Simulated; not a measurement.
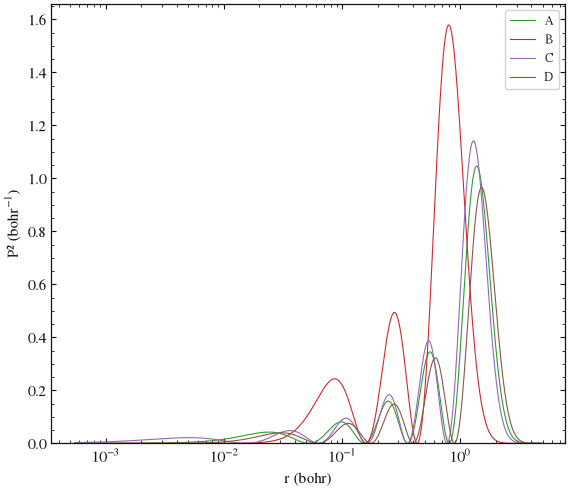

The U⁹⁺ ion; electrons: [Xe] 4f14 5d10 6s2 6p3 (6p1/2: 2, 6p3/2: 1). Computed with the in-house radial solver: Dirac Kohn-Sham, PBE, spin-unpolarised, spherical densities, point nucleus.

The plot shows the radial probability densities P² (large components) of 6p3/2, 5d5/2, 6p1/2 and 6s.

Question: Which curve belongs to which orbital?

Answer: A is 6p1/2; B is 5d5/2; C is 6s; D is 6p3/2. 5d5/2: outer maximum at 0.800 bohr, ⟨r⟩ = 0.874 bohr, 2 nodes, eigenvalue −216.4 eV; 6s: outer maximum at 1.29 bohr, ⟨r⟩ = 1.35 bohr, 5 nodes, eigenvalue −157.7 eV; 6p1/2: outer maximum at 1.38 bohr, ⟨r⟩ = 1.45 bohr, 4 nodes, eigenvalue −136.7 eV; 6p3/2: outer maximum at 1.52 bohr, ⟨r⟩ = 1.59 bohr, 4 nodes, eigenvalue −123.4 eV.

The run behind this took 0.26 s (wall time) on one thread (processor not recorded).
